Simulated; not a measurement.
# The band structure of MoSi₂N₄ bilayer in an electric field

MoSi₂N₄ bilayer, a = 2.866 Å in the plane. Calculated with the LDA functional (a plane-wave cutoff of 420 eV and 18 × 18 × 1 k-points). The field stands at right angles to the layer. Each panel has its zero at its own valence-band top.

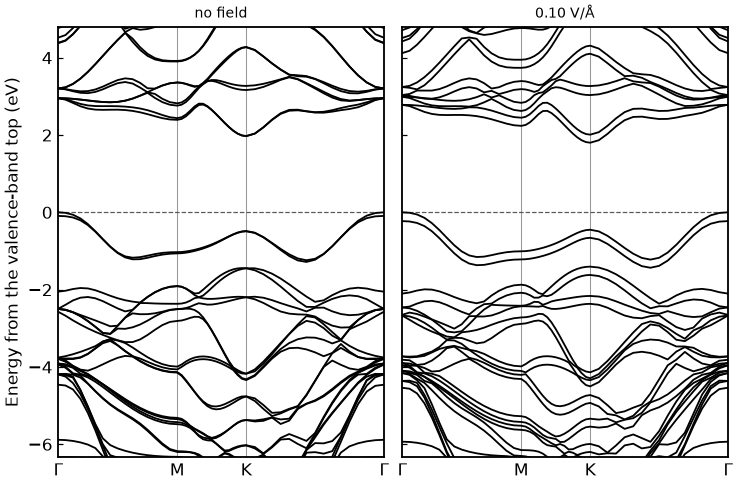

| field | gap on the path (eV) | smallest vertical gap (eV) | valence top | conduction bottom |
| --- | --- | --- | --- | --- |
| no field | 1.97 | 2.46 | Γ | K |
| 0.10 V/Å | 1.80 | 2.25 | Γ | K |

The gap on this path is largest with no field, 1.97 eV, and smallest with 0.10 V/Å, 1.80 eV. LDA as a rule gives too small a gap, so the measured one is probably larger. The run leaves out spin–orbit coupling, which splits some of these bands by up to a few tenths of an eV.

Measured cost of the runs behind these results (LDA, Si2MoN4, 14 atoms, k-mesh 18×18×1, cutoff 420 eV), all on 4 threads of Arm Neoverse N1, shared host:

| run | wall time |
| --- | --- |
| SCF, bands and DOS | 1.8 min |
| SCF and bands | 65 s |
